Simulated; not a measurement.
A series of calculations on BH₃ClF

### Relaxation

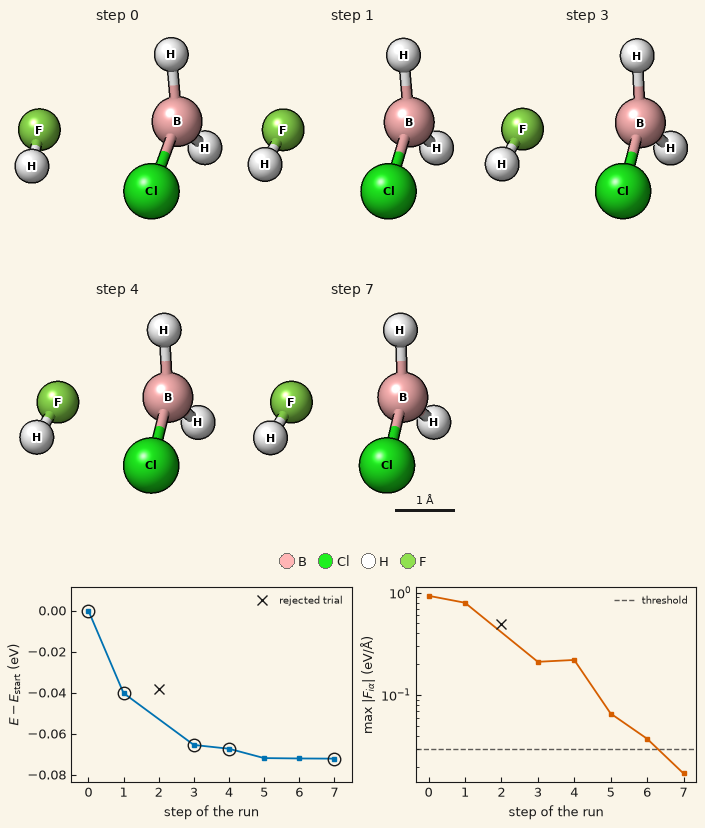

Frames of a relaxation of BH₃ClF, marked on the history of the run. Style: ball-and-stick. Shown from a free direction.

The run was meant to prepare an end point of a later path (reaction) calculation, from a guessed geometry; whether the relaxed structure still is that end point isn't judged here.

Theory: RKS B3LYP/6-31G*. (no spin polarisation; force threshold 0.03 eV/Å; at most 50 steps)

Q: What happens along the run?

A: The atom that moves furthest after the best rigid fit is the F atom (0.30 Å). By element the largest moves are F 0.30 Å, B 0.16 Å, H 0.11 Å, Cl 0.01 Å. Among the contacts that change: B–F 2.515 → 2.057 Å, B–Cl 1.830 → 1.804 Å, F–H 0.934 → 0.945 Å. Bond angles that change, for instance: H–B–H 126.5° → 124.2°. Over 6 accepted moves (7 points after the start) the energy falls by 0.072 eV. The largest force component goes from 0.93 to 0.017 eV/Å. The line search rejected the trial step at point 2 of the run, counted from 0. From step 0 to 1: the F atom moves most (0.15 Å), energy −0.040 eV. From step 1 to 3: the F atom moves most (0.08 Å), energy −0.025 eV. From step 3 to 4: the F atom moves most (0.10 Å), energy −0.002 eV. From step 4 to 7: F and H atoms move most (0.03 Å), energy −0.005 eV.

Limits of the set-up: the start holds two separate molecules, 2.5 Å apart at their closest, whose relative position is a soft coordinate and is computed without a dispersion correction.

### Relaxation

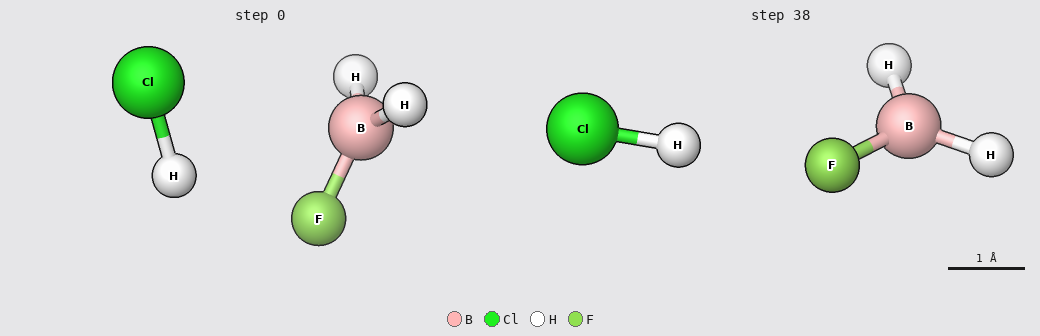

The structure of BH$_{3}$ClF before (left) and after (right) a relaxation, at one scale.

Style: ball-and-stick. Shown at a tilt.

The run was meant to prepare an end point of a later path (reaction) calculation, from a guessed geometry; whether the relaxed structure still is that end point isn't judged here.

Theory: RKS B3LYP/6-31G*.

Input file:
```yaml
crystal:
  periodic: [false, false, false]
  atoms:
    - { symbol: B, position_ang: [0.0188, -0.359104, -0.416797] }
    - { symbol: Cl, position_ang: [0.015184, 0.082409, 2.615279] }
    - { symbol: H, position_ang: [1.061465, 0.17683, -0.640053] }
    - { symbol: H, position_ang: [-1.050561, 0.130082, -0.620227] }
    - { symbol: F, position_ang: [0.050124, -1.609945, 0.034775] }
    - { symbol: H, position_ang: [0.025289, -1.149472, 2.107725] }
basis:
  gaussian: { orbitals: "6-31G*" }
hamiltonian:
  xc: b3lyp
relax:
  f_tol: 0.03
  max_steps: 50
output:
  orbitals: {}
```

Run as
```bash
dft run input.yaml --threads 1 --pin off --max-ram 2048MiB --backend cpu --events-out ev --progress --plain --runs-dir out
```

**Describe what moved and what it gained.**

The largest move after the best rigid fit is that of H3, 1.33 Å. Largest moves by element: H 1.33 Å, Cl 1.31 Å, F 1.01 Å, B 0.37 Å. Among the contacts that change: Cl2–H6 1.332 → 1.293 Å. The energy falls by 11.6 kJ/mol in 31 accepted moves (38 points after the start). The largest force component goes from 1.1 to 0.021 eV/Å. The line search rejected the trial steps at points 7, 12, 15, 20, 24, 29, 34 of the run, counted from 0. The forces were under the threshold at step 16 (counted from 0), but the run went on from there.

### Path

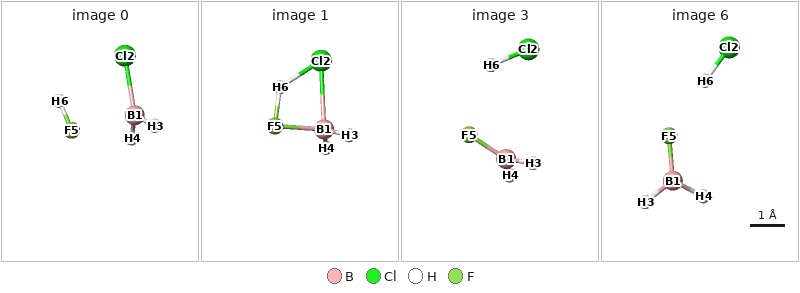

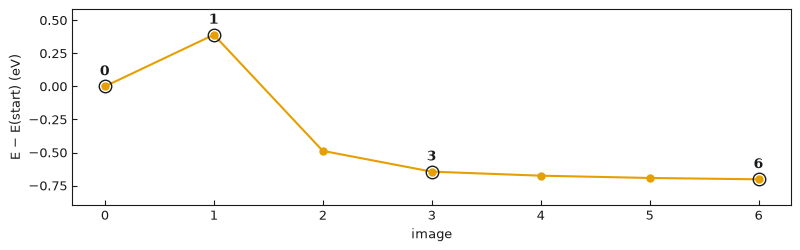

A search for the minimum-energy path of BH3ClF by the nudged elastic band. Images are numbered from 0 (start) to 6 (end). Style: ball-and-stick. Shown at a tilt.

Method: RKS B3LYP/6-31G*. Run with 5 movable images; climbing image; force threshold 0.05 eV/Å; iteration limit 60; starting path through a guess of the saddle point.

Read off the barrier and say what moves.

Answer. Breaking: B1–Cl2 (1.80 → 2.07 at the top → 4.42 Å), F5–H6 (0.94 → 1.19 at the top → 2.06 Å). Forming: B1–F5 (2.06 → 1.54 at the top → 1.33 Å), Cl2–H6 (2.53 → 1.56 at the top → 1.29 Å). Forward barrier 0.39 eV, backward barrier 1.09 eV, with image 1 at the top; the reaction energy is −0.70 eV. The band is converged.

Wall times: B3LYP/6-31G* relaxation (2 runs, 6 atoms), 7.4 to 31 s each; B3LYP/6-31G* vibrational analysis, 21 s; B3LYP/6-31G* path search (6 atoms), 1.9 min. They ran on one thread of Intel Xeon 6975P-C (Granite Rapids). This isn't a like-for-like benchmark. The hosts were shared, and the program was a development build.
